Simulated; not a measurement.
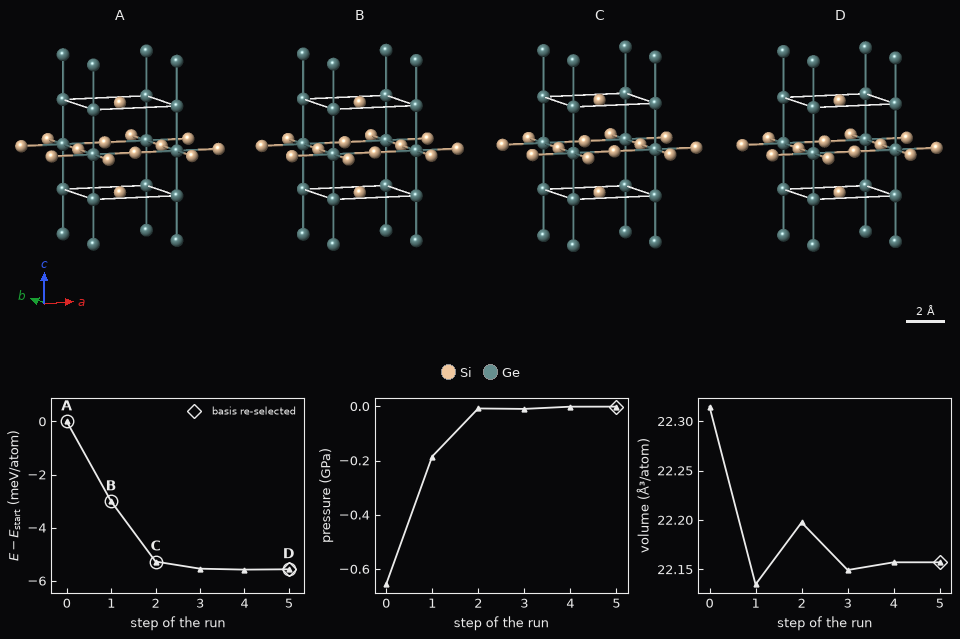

Frames of a relaxation of crystalline Si3Ge2 (a generated structure, set up in P4/mmm), marked on the history of the run. The picture is a ball-and-stick view of the cell of the calculation, seen slightly off an axis.

Theory: DFT PBE, scalar-relativistic, plane waves, PAW. Settings: plane-wave cutoff 420 eV; k-point mesh 8 × 8 × 8; occupations gaussian; smearing width 0.1 eV; no spin polarisation; cell and atoms relaxed; force threshold 0.01 eV/Å; at most 80 steps.

What happens along the run?

After 4 accepted moves (5 points after the start) the energy has fallen by 5.6 meV per atom. All forces vanish by symmetry, so only the cell relaxes. Pressure: −0.66 GPa at the start and 0.00 GPa at the end. The SCF was repeated once at an unchanged geometry on a basis and grid sized afresh for the cell, which shifted the energy by less than 0.05 meV per atom at most. The atoms keep their places relative to the cell (all moves are under 0.005 Å). Cell: a = b 4.787 → 4.710 Å (−1.6 %), c 4.869 → 4.993 Å (+2.5 %). Volume −0.7 %. Among the contacts that change: Ge–Ge 2.435 → 2.497 Å, Ge–Si 2.393 → 2.355 Å. The space group stays P4/mmm (No. 123). Energy changes below include the shifts from bases selected anew. From step 0 to 1: volume −0.8 %, energy −3.0 meV per atom. From step 1 to 2: volume +0.3 %, energy −2.3 meV per atom. From step 2 to 5: volume −0.2 %, energy −0.3 meV per atom.

```
step  E − E(0), meV/atom  pressure, GPa  volume, Å³/atom                      note
   0                0.00          -0.66           22.315                          
   1               -3.01          -0.19           22.135                          
   2               -5.28          -0.01           22.197                          
   3               -5.54          -0.01           22.149                          
   4               -5.58           0.00           22.157                          
   5               -5.57           0.00           22.157  same geometry, new basis
```

The PBE cell relaxation behind this (5 atoms in its input) needed 74 s of wall time on one thread of Intel Xeon Platinum 8259CL (Skylake/Cascade Lake), with a peak memory of 0.53 GiB. The command was `dft run input.yaml --threads 1 --pin off --max-ram 2048MiB --backend cpu --events-out ev --progress --plain --runs-dir out`. The host was shared, and the program was a development build.
